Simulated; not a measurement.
# Stack of 1T-BiSI under bismuthene, shifted by two thirds of the diagonal in a perpendicular field

What dipole does a perpendicular field induce in the stack of 1T-BiSI under bismuthene, shifted by two thirds of the diagonal? A positive field points along +c.

Calculated with an electronic-structure code; plane-wave DFT, PBE-D3(BJ), built-in PAW, in the first sound run; inputs show where later runs differ.

**1. The structure**

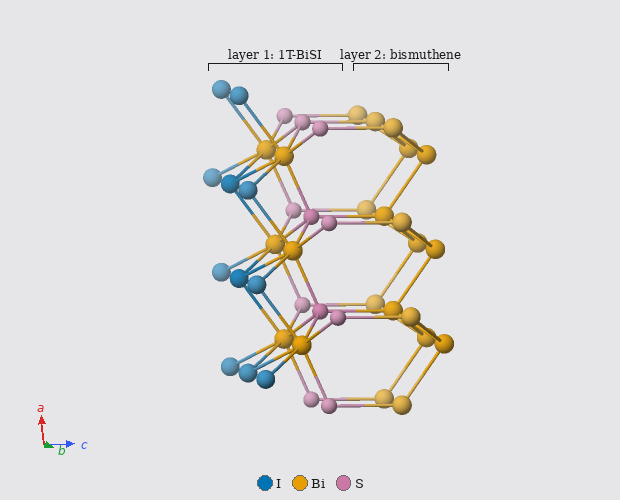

The starting structure, seen from the side, with the c axis across the page (iodine blue, bismuth orange, sulfur pink). 2×1×1 cells are drawn. Some periodic images of atoms are drawn too.

The cell holds 5 atoms: 1 I, 3 Bi and 1 S. Its edges and angles: a = 4.288 Å, b = 4.288 Å, c = 46.411 Å, α = 90.0°, β = 90.0°, γ = 120.0°. Regions: layer 1: 1T-BiSI, 3 atoms (1 I, 1 Bi and 1 S); layer 2: bismuthene, 2 atoms (2 Bi). Vacuum lies along c.

**2. Relaxing the slab**

The starting cell is a guess, so the in-plane lattice and the atoms are relaxed first, with the slab cut off from its images along the normal.

File input.yaml:

```yaml
crystal:
  lattice:
    - [4.2885, 0.0, 0.0]
    - [-2.14425, 3.7139499441, 0.0]
    - [0.0, 0.0, 46.4112880067]
  atoms:
    - { symbol: I, position: [0.6666666667, 0.3333333333, 0.4169244344] }
    - { symbol: Bi, position: [0.0, 0.0, 0.4567674385] }
    - { symbol: S, position: [0.3333333333, 0.6666666667, 0.4809452391] }
    - { symbol: Bi, position: [0.3333333333, 0.6666666667, 0.5455846863] }
    - { symbol: Bi, position: [0.0, 0.0, 0.5830755656] }
  periodic: [true, true, false]
kpoints:
  mp_grid: { grid: [12, 12, 1] }
hamiltonian:
  xc: pbe
  dispersion: d3bj
scf:
  occupations: { method: fermi_dirac, width: 0.05 }
  convergence: { dr2_threshold: 1.0e-09 }
relax:
  f_tol: 0.004
  max_steps: 90
  cell: {}
output:
  write_potential: true
  write_density: true
  volumetric_format: npy
```

On the command line:

```bash
> dft run input.yaml --threads 4 --pin off --max-ram 6144MiB --backend cpu --events-out ev --progress --plain --runs-dir out
```

Numbers of over 12 decimals in the logs are rounded to 6 here.

The program printed:

```text
Warning: relax.cell: scf.convergence.dr2_threshold = 1e-9 eV is looser than the 1.5939317223e-10 eV advised for a relaxation that steers and ends on the stress (1e-10 eV for each atom of the cell: 5, times the square of relax.cell.stress_2d_tol = 0.05 N/m over 17.7 Å (the atoms' height at the walk's start and 5 Å past either face), 2.823e-2 GPa, over a crystal's default 0.05). What an SCF threshold leaves in a stress goes as its square root, and in the free energy as the threshold itself, and one threshold admits the most on a small cell: [figures from the program's tests cut] Set scf.convergence.dr2_threshold to 1.5939317223e-10 eV or tighter. [rest of the remark cut]
Engine: dft, x86_64-unknown-linux-gnu
Pseudopotentials: kind: paw
Pseudopotential: I, paw, valence charge 17, recommended cutoff 420 eV (normal), I.paw
Pseudopotential: Bi, paw, valence charge 15, recommended cutoff 420 eV (normal), Bi.paw
Pseudopotential: S, paw, valence charge 6, recommended cutoff 420 eV (normal), S.paw
Functional definition: PBE
  parameter kappa = 0.804
  parameter beta = 0.066725
  exchange = pbe_x(kappa = kappa, mu = beta*pi^2/3)
  correlation = pbe_c(beta = beta)
Crystal: 5 atoms, lattice volume = 739.205 Å³
Basis set: ecut = 420 eV, 14417 PW (Γ), exchange–correlation on 60×60×640 points (8 copies of the dense FFT grid, shifted against one another)
Bands: 41, of which v1, the nominal top of the filled ones, is band 34 counted from 1 (33 counted from 0)
Symmetry: 6 space group operations
Space group: P3m1 (ITA 156), of the structure as read, at distance tolerance 9.0e-5 Å
k-points: 19 of 144 (time reversal used)
Non-local potential: I, projectors of the file, l = 0: 2, l = 1: 2, l = 2: 2, l = 3: 2
Non-local potential: Bi, projectors of the file, l = 0: 2, l = 1: 2, l = 2: 2, l = 3: 2
Non-local potential: S, projectors of the file, l = 0: 2, l = 1: 2, l = 2: 2
PAW form: soft (Blöchl's): semilocal exchange-correlation on the pseudo side does not see the compensation charge
PAW one-centre angular grid: I, 590 points (default); XC on 64 Gauss nodes
PAW one-centre angular grid: Bi, 590 points (default); XC on 64 Gauss nodes
PAW one-centre angular grid: S, 110 points (default); XC on 64 Gauss nodes
Initial density: superposition of atomic densities (neutral atoms: chi_scale 0, normalization atom), corrected by the library's trained network
Initial wavefunctions: pseudopotential atomic-orbital guess
Functional: x = pbe(κ = 0.804, μ = 0.219515), c = pbe(β = 0.066725)
SCF iter   1: F=—  HF=-45606.561435 eV  |F-HF|=—  |Δ(HF+E_count)|=         —  Δρ=1.10e-3  dr2=4.92e-2  ethr=1.77e-3  ⟨swp⟩=18.4  Hψ=5429  notcnv=0  defer=1
preconditioner: auto → LDOS  [metal: Δε(μ)=0.069 eV  Ē_g=8.271 eV  σ=0.050 eV  W_gap=0.32  n_scr=92 (ndim 8)  ℏωp=7.1 eV  f_vac=0.746  D(μ)=1.45/eV (n_scr^D=8)  β→1.0]
SCF iter   2: F=—  HF=-45606.571452 eV  |F-HF|=—  |Δ(HF+E_count)|=   1.00e-2  Δρ=1.41e-3  dr2=1.24e-1  ethr=7.24e-5  ⟨swp⟩=4.3  Hψ=2078  notcnv=0  defer=15
SCF iter   3: F=—  HF=-45606.558982 eV  |F-HF|=—  |Δ(HF+E_count)|=   1.25e-2  Δρ=3.64e-4  dr2=4.73e-3  ethr=7.24e-5  ⟨swp⟩=3.4  Hψ=1754  notcnv=0  defer=15
SCF iter   4: F=—  HF=-45606.558375 eV  |F-HF|=—  |Δ(HF+E_count)|=   6.07e-4  Δρ=1.17e-4  dr2=3.35e-4  ethr=6.96e-6  ⟨swp⟩=3.0  Hψ=1491  notcnv=0  defer=15
SCF iter   5: F=—  HF=-45606.558328 eV  |F-HF|=—  |Δ(HF+E_count)|=   4.72e-5  Δρ=2.59e-5  dr2=1.60e-5  ethr=4.93e-7  ⟨swp⟩=2.9  Hψ=1482  notcnv=0  defer=15
SCF iter   6: F=—  HF=-45606.558347 eV  |F-HF|=—  |Δ(HF+E_count)|=   1.90e-5  Δρ=1.03e-5  dr2=2.16e-6  ethr=2.35e-8  ⟨swp⟩=3.7  Hψ=1803  notcnv=0  defer=15
SCF iter   7: F=—  HF=-45606.558108 eV  |F-HF|=—  |Δ(HF+E_count)|=   2.39e-4  Δρ=3.01e-6  dr2=6.84e-8  ethr=3.17e-9  ⟨swp⟩=2.3  Hψ=1340  notcnv=0  defer=15
SCF iter   8: F=—  HF=-45606.558108 eV  |F-HF|=—  |Δ(HF+E_count)|=   2.64e-7  Δρ=9.20e-7  dr2=1.44e-8  ethr=1.01e-10  ⟨swp⟩=3.0  Hψ=1573  notcnv=0  defer=15
SCF iter   9: F=-45606.558108 eV  HF=-45606.558108 eV  |F-HF|=4.70e-9  |Δ(HF+E_count)|=   7.37e-9  Δρ=2.43e-7  dr2=4.73e-10  ethr=1.47e-12  ⟨swp⟩=10.3  Hψ=7082  notcnv=0
SCF 1 converged in 9 iterations: F = -45606.558108 eV  dr2 = 4.73e-10
  greatest PAW one-centre occupation: 0.999 electrons in one spin orbital (limit 2), on the I atom at site 0 (counted from 0), in its partial waves of l = 2
relax step   1: F+E_penalty+E_count = -45606.55810805 eV  Δ(F+E_penalty+E_count) = +0.000e0 eV  max|allowed force component| = 1.199e0 eV/Å  Δτ_max = 0.0000 Å  P = +2.243 N/m  Ω = 739.205 Å³  fix = [c, alpha, beta]  reactions: c +0.000 N/m  (9 SCF iters, accepted)
Crystal: 5 atoms, lattice volume = 744.749 Å³
Basis set: ecut = 420 eV, 14465 PW (Γ), exchange–correlation on 60×60×640 points (8 copies of the dense FFT grid, shifted against one another)
Initial density: handed on by an earlier stage of this run
Initial wavefunctions: those handed on with the density
iter 1 solved again at ethr=1.32e-4 eV; its pass at ethr=3.10e-3 eV (dr2=8.94e-2 eV) is discarded
SCF iter   1: F=—  HF=-45606.787644 eV  |F-HF|=—  |Δ(HF+E_count)|=         —  Δρ=2.06e-3  dr2=8.61e-2  ethr=1.32e-4  ⟨swp⟩=2.8  Hψ=5156  notcnv=0
preconditioner: auto → LDOS  [metal: Δε(μ)=0.064 eV  Ē_g=8.127 eV  σ=0.050 eV  W_gap=0.29  n_scr=92 (ndim 8)  ℏωp=7.0 eV  f_vac=0.739  D(μ)=1.37/eV (n_scr^D=8)  β→1.0]
SCF iter   2: F=—  HF=-45606.807865 eV  |F-HF|=—  |Δ(HF+E_count)|=   2.02e-2  Δρ=1.94e-3  dr2=2.97e-1  ethr=1.27e-4  ⟨swp⟩=6.7  Hψ=2257  notcnv=0  defer=3  recentre
SCF iter   3: F=—  HF=-45606.779443 eV  |F-HF|=—  |Δ(HF+E_count)|=   2.84e-2  Δρ=8.58e-4  dr2=1.71e-2  ethr=1.27e-4  ⟨swp⟩=4.8  Hψ=1892  notcnv=0  defer=10
SCF iter   4: F=—  HF=-45606.777743 eV  |F-HF|=—  |Δ(HF+E_count)|=   1.70e-3  Δρ=8.68e-5  dr2=6.78e-5  ethr=2.52e-5  ⟨swp⟩=2.6  Hψ=1113  notcnv=0  defer=15
SCF iter   5: F=—  HF=-45606.777718 eV  |F-HF|=—  |Δ(HF+E_count)|=   2.56e-5  Δρ=2.75e-5  dr2=1.51e-5  ethr=9.97e-8  ⟨swp⟩=3.8  Hψ=1803  notcnv=0  defer=16
SCF iter   6: F=—  HF=-45606.777722 eV  |F-HF|=—  |Δ(HF+E_count)|=   4.19e-6  Δρ=9.36e-6  dr2=5.90e-7  ethr=2.21e-8  ⟨swp⟩=2.9  Hψ=1496  notcnv=0  defer=15
SCF iter   7: F=—  HF=-45606.777483 eV  |F-HF|=—  |Δ(HF+E_count)|=   2.39e-4  Δρ=3.12e-6  dr2=1.07e-7  ethr=8.68e-10  ⟨swp⟩=3.1  Hψ=1651  notcnv=0  defer=15
SCF iter   8: F=—  HF=-45606.777483 eV  |F-HF|=—  |Δ(HF+E_count)|=   1.45e-7  Δρ=8.55e-7  dr2=1.19e-8  ethr=1.57e-10  ⟨swp⟩=3.1  Hψ=1499  notcnv=0  defer=15
SCF iter   9: F=—  HF=-45606.777483 eV  |F-HF|=—  |Δ(HF+E_count)|=   2.26e-8  Δρ=2.86e-7  dr2=1.46e-9  ethr=1.75e-11  ⟨swp⟩=3.2  Hψ=1489  notcnv=0  defer=15
[...]
relax step   4: F+E_penalty+E_count = -45606.96848366 eV  Δ(F+E_penalty+E_count) = -6.547e-2 eV  max|allowed force component| = 3.608e-1 eV/Å  Δτ_max = 0.1952 Å  P = -0.832 N/m  Ω = 709.591 Å³  energy of the carried Pulay correction = +1.086e-3 eV  fix = [c, alpha, beta]  reactions: c -0.000 N/m  (11 SCF iters, accepted)
[...]
relax step   5: F+E_penalty+E_count = -45606.98890664 eV  Δ(F+E_penalty+E_count) = -2.042e-2 eV  max|allowed force component| = 8.243e-2 eV/Å  Δτ_max = 0.0726 Å  P = -0.036 N/m  Ω = 704.587 Å³  energy of the carried Pulay correction = +1.273e-3 eV  fix = [c, alpha, beta]  reactions: c -0.000 N/m  (10 SCF iters, accepted)
[...]
relax step   6: F+E_penalty+E_count = -45606.99171765 eV  Δ(F+E_penalty+E_count) = -2.811e-3 eV  max|allowed force component| = 5.465e-2 eV/Å  Δτ_max = 0.0534 Å  P = +0.041 N/m  Ω = 704.084 Å³  energy of the carried Pulay correction = +1.292e-3 eV  fix = [c, alpha, beta]  reactions: c +0.000 N/m  (11 SCF iters, accepted)
[...]
relax step   7: F+E_penalty+E_count = -45606.99201677 eV  Δ(F+E_penalty+E_count) = -2.991e-4 eV  max|allowed force component| = 4.503e-3 eV/Å  Δτ_max = 0.0084 Å  P = +0.011 N/m  Ω = 704.793 Å³  energy of the carried Pulay correction = +1.266e-3 eV  fix = [c, alpha, beta]  reactions: c +0.000 N/m  (9 SCF iters, accepted)
[...]
relax step   8: F+E_penalty+E_count = -45606.99201937 eV  Δ(F+E_penalty+E_count) = -2.607e-6 eV  max|allowed force component| = 5.704e-4 eV/Å  Δτ_max = 0.0023 Å  P = +0.000 N/m  Ω = 704.916 Å³  energy of the carried Pulay correction = +1.261e-3 eV  fix = [c, alpha, beta]  reactions: c +0.000 N/m  (8 SCF iters, accepted)
Initial wavefunctions: pseudopotential atomic-orbital guess (no wavefunctions were taken with the density)
iter 1 solved again at ethr=3.72e-6 eV; its pass at ethr=3.10e-3 eV (dr2=2.53e-3 eV) is discarded
SCF iter   1: F=—  HF=-45606.991001 eV  |F-HF|=—  |Δ(HF+E_count)|=         —  Δρ=2.79e-5  dr2=1.09e-6  ethr=3.72e-6  ⟨swp⟩=4.4  Hψ=7659  notcnv=0
eigensolver tolerance schedule: the retry pair's looser diagonalisation over-reported the residual by 2318.10 of it (diagonalisation noise at an unbounded share of the residual, at the tolerance the schedule requests for it); recorded, not acted on — ethr = c·dr2/N_el stays at c = 1.0e-1
preconditioner: auto → LDOS  [metal: Δε(μ)=0.095 eV  Ē_g=7.945 eV  σ=0.050 eV  W_gap=0.44  n_scr=80 (ndim 8)  ℏωp=7.2 eV  f_vac=0.720  D(μ)=0.83/eV (n_scr^D=6)  β→1.0]
SCF iter   2: F=—  HF=-45606.990769 eV  |F-HF|=—  |Δ(HF+E_count)|=   2.32e-4  Δρ=7.63e-6  dr2=3.12e-7  ethr=1.60e-9  ⟨swp⟩=6.1  Hψ=2930  notcnv=0
SCF iter   3: F=—  HF=-45606.990769 eV  |F-HF|=—  |Δ(HF+E_count)|=   8.46e-8  Δρ=2.31e-6  dr2=1.97e-7  ethr=4.59e-10  ⟨swp⟩=2.6  Hψ=1456  notcnv=0
SCF iter   4: F=—  HF=-45606.990769 eV  |F-HF|=—  |Δ(HF+E_count)|=   1.57e-8  Δρ=1.13e-6  dr2=1.03e-7  ethr=2.89e-10  ⟨swp⟩=3.2  Hψ=1234  notcnv=0
SCF iter   5: F=—  HF=-45606.990769 eV  |F-HF|=—  |Δ(HF+E_count)|=   6.34e-9  Δρ=5.20e-7  dr2=1.21e-8  ethr=1.52e-10  ⟨swp⟩=1.8  Hψ=910  notcnv=0
SCF iter   6: F=—  HF=-45606.990769 eV  |F-HF|=—  |Δ(HF+E_count)|=  1.31e-10  Δρ=1.88e-7  dr2=1.95e-9  ethr=1.78e-11  ⟨swp⟩=3.3  Hψ=1484  notcnv=0
SCF iter   7: F=-45606.990769 eV  HF=-45606.990769 eV  |F-HF|=7.35e-10  |Δ(HF+E_count)|=  5.89e-10  Δρ=5.59e-8  dr2=4.19e-11  ethr=1.47e-12  ⟨swp⟩=16.6  Hψ=6207  notcnv=0
SCF 9 converged in 7 iterations: F = -45606.990769 eV  dr2 = 4.19e-11
relax step   9: F+E_penalty+E_count = -45606.99076888 eV  Δ(F+E_penalty+E_count) = +1.250e-3 eV  max|allowed force component| = 6.706e-4 eV/Å  Δτ_max = 0.0000 Å  P = -0.000 N/m  Ω = 704.916 Å³  fix = [c, alpha, beta]  reactions: c -0.000 N/m  stress off target by 2.94e-6 N/m on what of the cell is left free  SCF on the basis re-selected at this cell (its energy is not comparable with the rows above)  (7 SCF iters)
basis re-selected at this cell: Δ(F+E_penalty+E_count) = +1.250e-3 eV, ΔP = -0.000 N/m vs the last step (what re-selecting the basis moved, of the pressure what is left beyond the Pulay correction that the steps carried, after the strain that the cell walked since its last selection, with what the two solves' SCF thresholds leave and, on support functions, any second-order correction that the steps lacked; it is no m [...]
WARN: The output density's exchange-correlation potential varies sharply where the density is thin. Do not read a vacuum level from v_tot or v_xc, or from such a field of the output density. On a cell that repeats whose density bears no net charge and no dipole along the vacuum's axis use v_es (v_loc + v_h of the components); under efield.dipole_correction with no amplitude use v_es + v_field, which holds any externa [...]
SCF converged after 7 iterations
Free energy (F): -45606.990769 eV
Harris-Foulkes:  -45606.990769 eV  (|F-HF|=7.35e-10)
Internal energy: -45606.984037 eV  (E = F + TS)
E sigma→0 (E₀):  -45606.987403 eV
Entropy (-TS):   -0.006732 eV (-1.346 meV/atom)
Fermi energy:    -3.974921 eV
--- Per-component energies (eV) ---
  E_band       = -1603.470177
  E_kinetic    = 1199.799523
  E_local      = -216149.000095  (includes V_loc(G=0)·N_el)
  E_nonlocal   = 1618.272048
  E_hartree    = 106826.556057
  E_xc         = -678.217617
  E_vxc        = -647.254766  (∫ρ·V_xc dr)
  E_paw        = -37405.000759  (= ΣΔE_a)
  E_vpaw       = -1278.398615  (= ΣTr[D̂ρ^β])
  E_aug_tail   = -0.001305  (compensation charges beyond the density's cutoff)
  E_ewald      = 98982.026177
  E_disp       = -1.418067  (pairwise vdW)
  E_smearing   = -0.006732  (= −TS)
  E_closure    = 0.000000  (closes the sum)
  Σ components = -45606.990769   (vs F -45606.990769, Δ=0.00e0)
--- Forces (eV/Å), atoms counted from 1 ---
  atom   1  I      0.00000000    -0.00000000    -0.00057350
  atom   2  Bi     0.00000000    -0.00000000    -0.00065912
  atom   3  S      0.00000000     0.00000000     0.00067075
  atom   4  Bi     0.00000000    -0.00000000     0.00019519
  atom   5  Bi     0.00000000     0.00000000     0.00036725
  max |Σ_I F_I| component: 5.64e-7 eV/Å
--- 2D stress c σ (N/m, compression-positive) ---
       -0.000003      -0.000000      -0.000000
       -0.000000      -0.000003       0.000000
       -0.000000       0.000000      -0.000000
  P = ½ c Tr σ = -0.0000 N/m
--- Band table (eV; the first three rows and the last of 19) ---
  k-point 0: bands = [... 30 lower, -6.3596, -4.9885, -4.1141, -3.8587, -3.8587, -3.2019, -3.2019, -3.0681, ... 3 higher]
  k-point 1: bands = [... 30 lower, -6.3753, -5.0089, -4.6693, -4.0332, -3.9380, -3.1643, -3.0923, -2.4292, ... 3 higher]
  k-point 2: bands = [... 30 lower, -6.2420, -5.7850, -4.9569, -4.4215, -3.8086, -2.8603, -2.8222, -2.6724, ... 3 higher]
  k-point 18: bands = [... 30 lower, -7.1457, -6.4531, -6.2545, -6.1772, -3.1719, -2.4985, -2.2016, -2.0612, ... 3 higher]
  the weakly bound empty levels are not read free of the cell's end (no_gap_told)
--- Relaxed structure (8 steps of the walk, 8 accepted, 1 SCFs on fresh bases) ---
  F+E_penalty+E_count = -45606.99076888 eV   max|allowed force component| = 6.706e-4 eV/Å   (the final SCF, on the basis selected at the relaxed cell)
  cell:  # Å, volume = 704.9164 Å³
    - [4.187855, 0.0, 0]
    - [-2.093928, 3.626789, 0]
    - [0, 0, 46.4112880067]
  atoms:
    - { symbol: I, position: [0.666667, 0.333333, 0.403434] }
    - { symbol: Bi, position: [-1.4802973661453342e-17, -3.3306690739077814e-17, 0.449771] }
    - { symbol: S, position: [0.333333, 0.666667, 0.478496] }
    - { symbol: Bi, position: [0.333333, 0.666667, 0.556345] }
    - { symbol: Bi, position: [-1.480297366145334e-17, -3.330669073907781e-17, 0.595251] }
```

Wall time 48 s (4 threads of AMD EPYC 9R45, shared host); peak memory 1.4 GiB; 3.1 min of CPU time.

Step by step:

```
step  energy less that of the first step (eV)  largest force component (eV/Å)  volume (Å³)
   1                                   0.0000                          1.1986       739.21
   2                                  -0.2194                          0.3504       744.75
   3                                  -0.3449                          0.3704       734.07
   4                                  -0.4104                          0.3608       709.59
   5                                  -0.4308                          0.0824       704.59
   6                                  -0.4336                          0.0546       704.08
   7                                  -0.4339                          0.0045       704.79
   8                                  -0.4339                          0.0006       704.92
  9*                                  -0.4327                          0.0007       704.92
```

Relaxation steps marked * repeat the geometry before them on a plane-wave basis chosen anew for their cell, so energy and pressure can jump there.

The run keeps the 6 symmetry operations that it works with, so distortions that break them were not tested.

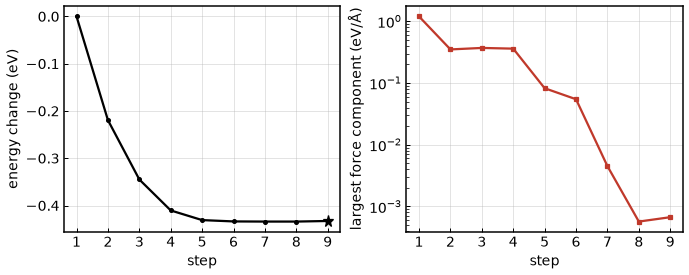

Energy and largest force along the relaxation. Stars mark steps on a basis chosen anew.

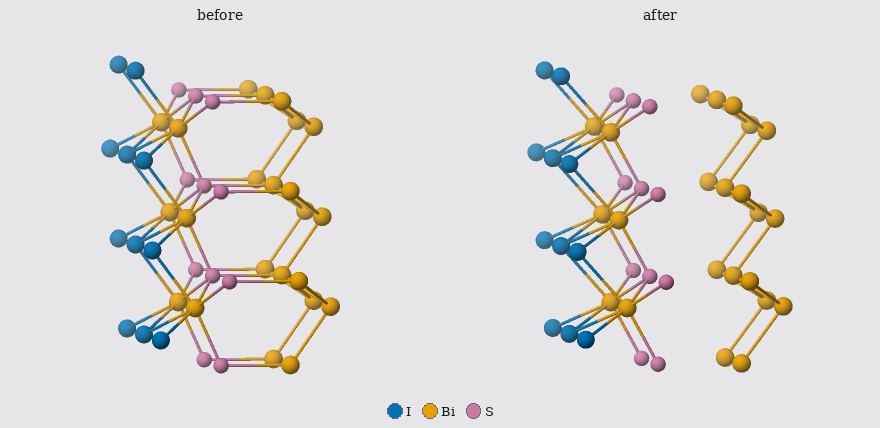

The structure before and after the relaxation, drawn at the same scale.

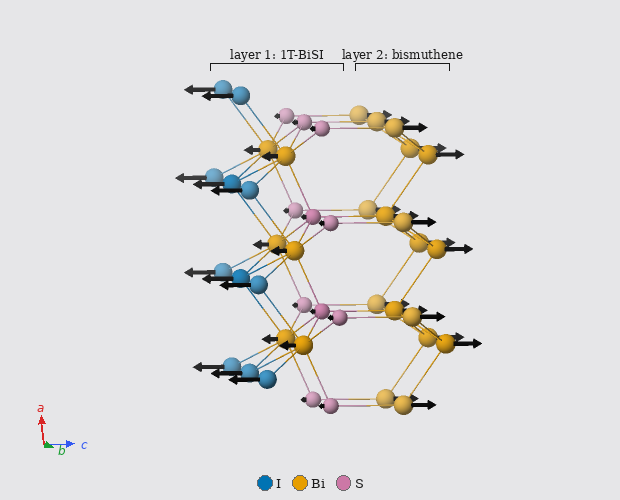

Displacements in the relaxation, exaggerated, measured against the changing cell; the longest in the cell stands for 0.63 Å. 2×1×1 cells are drawn. Some periodic images of atoms are drawn too.

```
cell as run  before  after  change
      a (Å)   4.288  4.188  -2.3 %
      b (Å)   4.288  4.188  -2.3 %
```

The atoms that moved most (Å, along periodic axes as changes of fractional coordinates times the final cell, across vacuum about the mean position):

```
atom     dx     dy      dz  length
  I1  0.000  0.000  -0.626   0.626
 Bi5  0.000  0.000   0.565   0.565
 Bi4  0.000  0.000   0.499   0.499
 Bi2  0.000  0.000  -0.325   0.325
  S3  0.000  0.000  -0.114   0.114
```

The relaxed structure:

```xyz
5
Lattice="4.1879 0.0000 0.0000 -2.0939 3.6268 0.0000 0.0000 0.0000 46.4113" Properties=species:S:1:pos:R:3
I     2.0939    1.2089   18.7239
Bi    0.0000    0.0000   20.8745
S     0.0000    2.4179   22.2076
Bi    0.0000    2.4179   25.8207
Bi    0.0000    0.0000   27.6264
```

This step gave:

```
energy at zero smearing : -45606.9874 eV
```

The lattice constant a goes from 4.288 to 4.188 Å.

(Part 1 of 3 ends here.)

[Logs are printed without paths, hosts, clocks, repeated set-up lines and the standing remarks that a program may print on its own settings, such as how far it seeks lower states.]

[Hosts, paths, dates, database ids (printed as entryN), source tags and the programs' standing remarks are cut or masked in the printed files.]

[Maps of the electrostatic potential energy from the program leave out the sawtooth potential of an applied field or a dipole correction, so their vacuum need not be flat; planar profiles and work functions include it.]
